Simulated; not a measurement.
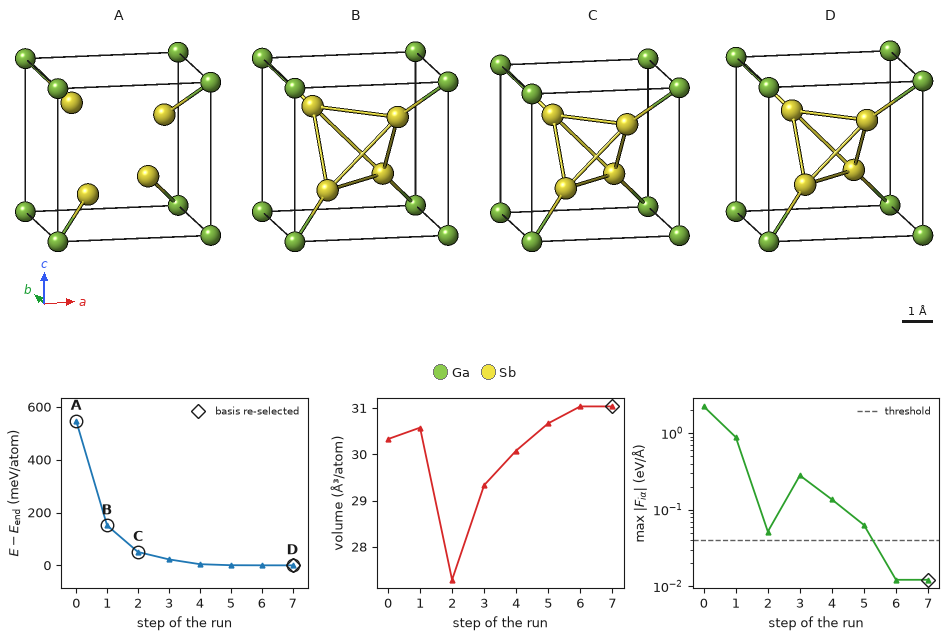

Frames of a relaxation of solid GaSb$_{4}$ (a generated structure, set up in P-43m) (coarse preliminary run), marked on the history of the run. The picture is a ball-and-stick view of the cell of the calculation, seen slightly off an axis.

Theory: DFT PBE, scalar-relativistic, plane waves, PAW.

Input
```yaml
crystal:
  lattice:
    - [5.33270883, 0.0, 0.0]
    - [0.0, 5.33270883, 0.0]
    - [0.0, 0.0, 5.33270883]
  atoms:
    - { symbol: Ga, position: [0.0, 0.0, 0.0] }
    - { symbol: Sb, position: [0.25, 0.25, 0.25] }
    - { symbol: Sb, position: [0.75, 0.75, 0.25] }
    - { symbol: Sb, position: [0.25, 0.75, 0.75] }
    - { symbol: Sb, position: [0.75, 0.25, 0.75] }
basis:
  ecutwfc: 420
kpoints:
  mp_grid: { grid: [4, 4, 4] }
hamiltonian:
  xc: pbe
scf:
  occupations: { method: gaussian, width: 0.1 }
  lower_state_search: "off"
output:
  forces: true
  stress: true
  eigenvalues: true
relax:
  adjacent_minimum: "off"
  f_tol: 0.04
  max_steps: 70
  cell: { stress_tol: 0.4 }
```

Launched with:
```bash
dft run input.yaml --threads 1 --pin off --max-ram 2560MiB --backend cpu --events-out ev --progress --plain --runs-dir out
```

Question: Describe the path.

Answer: The energy falls by 547 meV per atom in 6 accepted moves (7 points after the start). The largest force component goes from 2.2 to 0.012 eV/Å. Pressure: 8.99 GPa at the start and −0.26 GPa at the end. At 1 point the geometry stayed and the basis and grid were re-selected for the new cell (energy shift of 0.1 meV per atom at most each time). The largest moves relative to the cell, 0.46 Å, are those of Sb2, Sb3, Sb4 and Sb5. Sb2 goes along [1 1 1]. Ga stays in place. Cell: a = b = c 5.333 → 5.374 Å (+0.8 %). Volume +2.3 %. Near-neighbour distances that change, for instance: Sb2–Sb3 3.771 → 3.052 Å, Ga1–Sb2 2.309 → 2.785 Å. The space group stays P-43m (No. 215). Energy changes below include the shifts from bases selected anew. From step 0 to 1: Sb atoms move most (0.20 Å), volume +0.8 %, energy −396 meV per atom. From step 1 to 2: Sb atoms move most (0.19 Å), volume −10.8 %, energy −101 meV per atom. From step 2 to 7: Sb atoms move most (0.07 Å), volume +13.7 %, energy −50.6 meV per atom.

The PBE cell relaxation behind this (5 atoms in its input) took 89 s on one thread of Intel Xeon at 2.5 GHz (Skylake/Cascade Lake), with a peak memory of 0.4 GiB. The host was shared, so the time is rough. The program was a development build.
